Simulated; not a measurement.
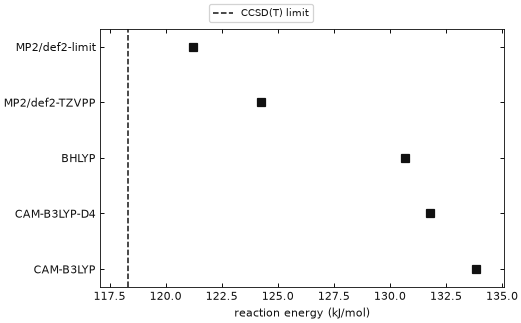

Electronic reaction energy of GeSiH₄O₂ ([OH][Ge][O][SiH3]) [singlet] + CH₄ (C) → CH₆GeOSi ([CH3][Ge][O][SiH3]) [singlet] + H₂O (O) (SMILES in brackets) at several levels (functionals in def2-TZVPP unless a basis is named), isolated molecules at PBE0-D4 triple-zeta geometries, minima by their frequencies, no zero-point or thermal terms. The line is frozen-core CCSD(T) at the basis limit (MP2 extrapolated from triple and quadruple zeta, plus CCSD(T) less MP2 in a smaller set). No dispersion term is added to BHLYP and CAM-B3LYP. The distance of MP2/def2-TZVPP to the limit includes basis error.

Question: Which level comes closest to the line (CCSD(T) limit), and which misses most?

Answer: Closest MP2/def2-limit (121.2 kJ/mol), against 118.3 kJ/mol; farthest CAM-B3LYP (133.8 kJ/mol).

Question: What do zero-point energy and temperature add?

Answer: Zero-point change −4.6 kJ/mol; at 298.15 K and 1 bar the CCSD(T) limit plus thermal terms gives an enthalpy of reaction of 115.9 and a free energy of 110.1 kJ/mol (harmonic PBE0-D4 modes, ideal gas).

Note: no scalar relativity up to krypton; outer-core shells are correlated without core-valence functions, which makes the correlated values less sure; one conformer of each flexible molecule.
